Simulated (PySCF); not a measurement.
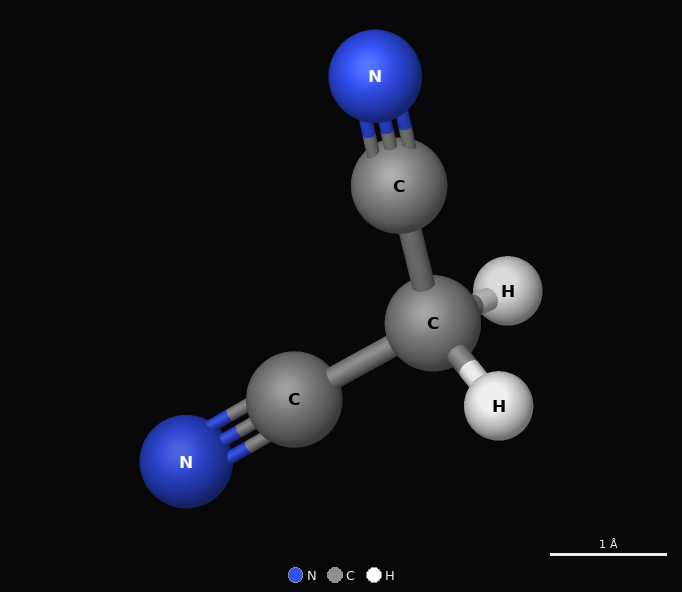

Ball-and-stick drawing of a structure. Multiple sticks mark multiple bonds (one Kekulé form).

What does the picture show?

Formula C₃H₂N₂. As SMILES it reads `N#CCC#N`. It has no ring. Among its groups: nitrile. This geometry has C2v symmetry. Coordination: 2 C linear; 1 C tetrahedral.

The parts below concern this one geometry. Atoms keep their numbers from picture to picture. Computed geometry: PBE0-D3(BJ)/def2-SVP optimisation. No frequency run is at hand to confirm it as a minimum.

**Geometry**

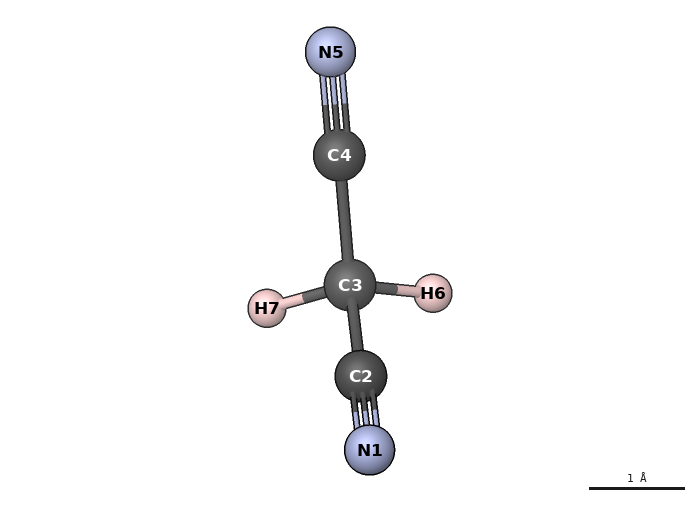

The atoms are numbered. No frequency run is at hand to confirm it as a minimum.

Which atoms are bonded, and how long are the bonds?

```tsv
bond	length (Å)	order
N1–C2	1.155	triple
C2–C3	1.462	single
C3–C4	1.461	single
C3–H6	1.103	single
C3–H7	1.103	single
C4–N5	1.155	triple
```

**Dipole moment**

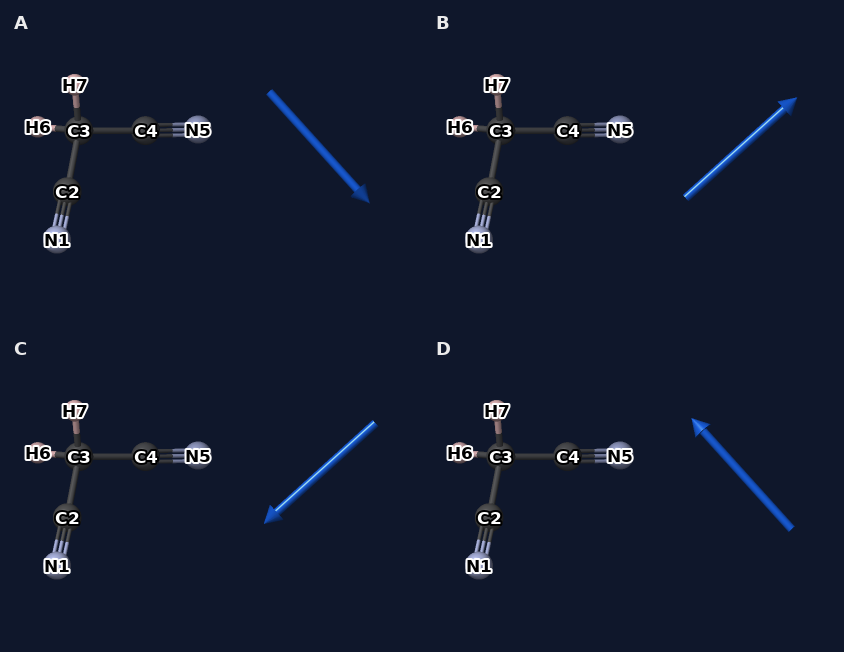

The same molecule four times, each with an arrow. No frequency run is at hand to confirm it as a minimum. Method: PBE0/pcSseg-1, gas phase (PySCF 2.14.0).

Which arrow points along the dipole moment, from the negative to the positive end?

D. The dipole moment is 3.84 D; it points from the side of N1, N5 to the side of H6, H7 (the outermost atoms at the two ends).

**Spin–spin coupling**

No frequency run is at hand to confirm it as a minimum. Properties computed with B3LYP/pcJ-1 indirect spin-spin coupling, non-relativistic, gas phase (PySCF 2.14.0). Isotopes: 13C, 1H, 15N.

Give the spin–spin coupling constants of these pairs, with the number of bonds between them: C2/C3, C3/C4, C3/H6, C3/H7, N1/C3, C2/C4, C2/H7, C3/N5, C4/H7, H6/H7, N1/H7, N1/H6, N1/C4, N5/H6.

| pair | bonds apart | J (Hz) |
| --- | --- | --- |
| C2, C3 | 1 | 74.7 |
| C3, C4 | 1 | 74.7 |
| C3, H6 | 1 | 146.1 |
| C3, H7 | 1 | 146.1 |
| N1, C3 | 2 | 3.6 |
| C2, C4 | 2 | −6.4 |
| C2, H7 | 2 | −12.2 |
| C3, N5 | 2 | 3.6 |
| C4, H7 | 2 | −12.2 |
| H6, H7 | 2 | −22.6 |
| N1, H7 | 3 | −1.6 |
| N1, H6 | 3 | −1.6 |
| N1, C4 | 3 | −0.9 |
| N5, H6 | 3 | −1.6 |

**NMR shielding**

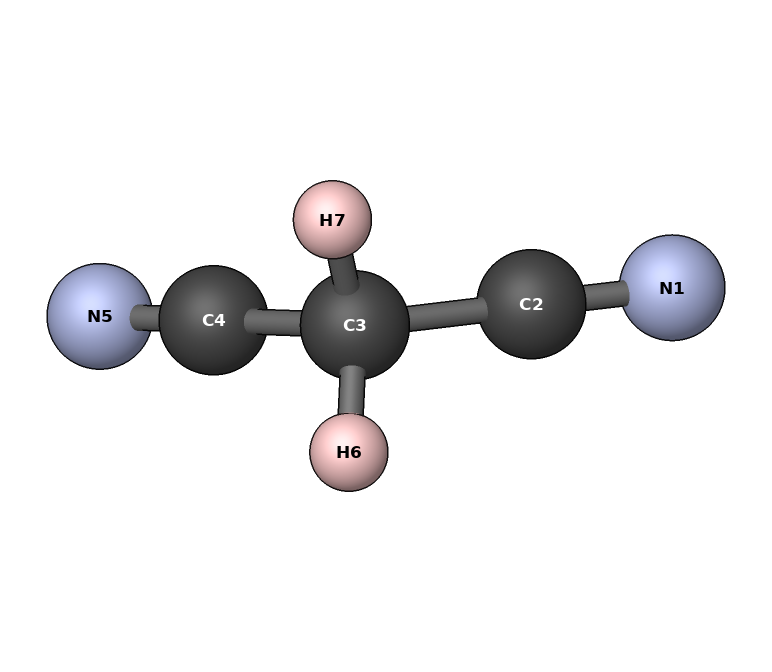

No frequency run is at hand to confirm it as a minimum. Method: GIAO PBE0/pcSseg-1 NMR shielding, non-relativistic, gas phase (PySCF 2.14.0). Principal shieldings σ11 ≤ σ22 ≤ σ33, span Ω = σ33 − σ11, skew κ = 3(σiso − σ22)/Ω.

Which C atom has the most anisotropic shielding?

C2, C4, with a span of 333 ppm.

Give the shielding tensors of the C atoms.

```
  atom    σ11    σ22    σ33   σiso      Ω     κ
C2, C4  −40.8  −40.3  292.3   70.4  333.1  1.00
    C3  165.3  175.3  190.0  176.9   24.7  0.19
```

Shieldings and span in ppm.

**Charges**

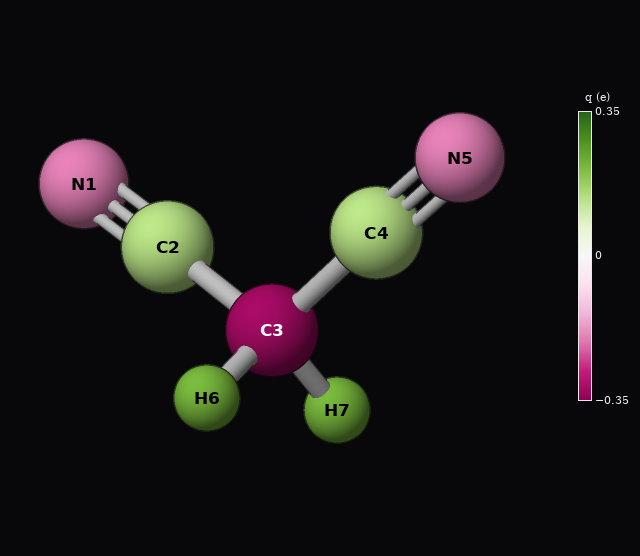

Atoms are coloured by their IAO charges. No frequency run is at hand to confirm it as a minimum. Level of theory: PBE0/pcSseg-1, gas phase (PySCF 2.14.0).

Which atom carries the highest charge (most positive or least negative)?

H6, H7 (0.22 e).

And the lowest?

C3 (−0.32 e).

Give the IAO charges atom by atom.

| atom | value (e) |
| --- | --- |
| N1 | −0.20 |
| C2 | 0.14 |
| C3 | −0.32 |
| C4 | 0.14 |
| N5 | −0.20 |
| H6 | 0.22 |
| H7 | 0.22 |

Wall-clock times with 7 atoms in the input: PBE0-D3(BJ)/def2-SVP geometry optimisation, 5.7 s; PBE0/pcSseg-1 NMR shielding, 7.1 s; B3LYP/pcJ-1 indirect spin-spin coupling, 10 s. They ran on one thread of Intel Xeon at 2.3 GHz. Each time covers all that its run computed. The hosts were shared with other jobs, which can slow a run.
